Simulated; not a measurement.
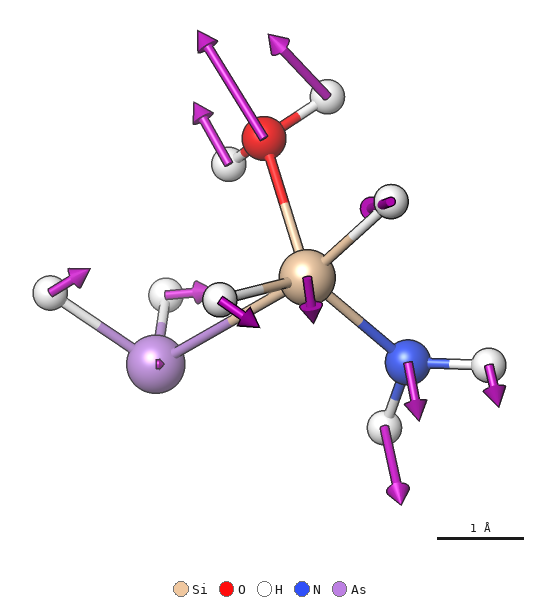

A relaxation of SiAsNH8O (started from a transition state, displaced along its imaginary mode). The starting structure is drawn; purple arrows show the displacements, at their true length. The two geometries are superimposed by the best rigid fit.

Style: ball-and-stick. Shown at a tilt.

All numbers below come from RKS PBE0-D4/def2-TZVP. Settings: force threshold 0.005 eV/Å; at most 200 steps.

### What happened in the run?

After 22 accepted moves (26 points after the start) the energy has fallen by 51.1 kcal/mol. Largest force component: 11 eV/Å at the start, 0.0028 eV/Å at the end. The line search rejected the trial steps at points 12, 17, 18, 25 of the run. The largest move after the best rigid fit is that of the O atom, 1.54 Å. Largest moves by element: O 1.54 Å, H 1.23 Å, N 0.73 Å, Si 0.61 Å, As 0.11 Å. Some distances before and after: O–Si 1.947 → 3.868 Å, As–Si 2.709 → 2.364 Å, H–O 0.799 → 0.961 Å, H–Si 1.544 → 1.488 Å. Bonds break, among them: O–Si (1.95 → 3.87 Å). Among the angles between lasting bonds that change: H–Si–As 165.6° → 114.5°, H–Si–As 86.8° → 105.9°, N–Si–As 88.2° → 106.6°. Cost: 55 s on 8 threads of Arm Neoverse V2, on a shared host.
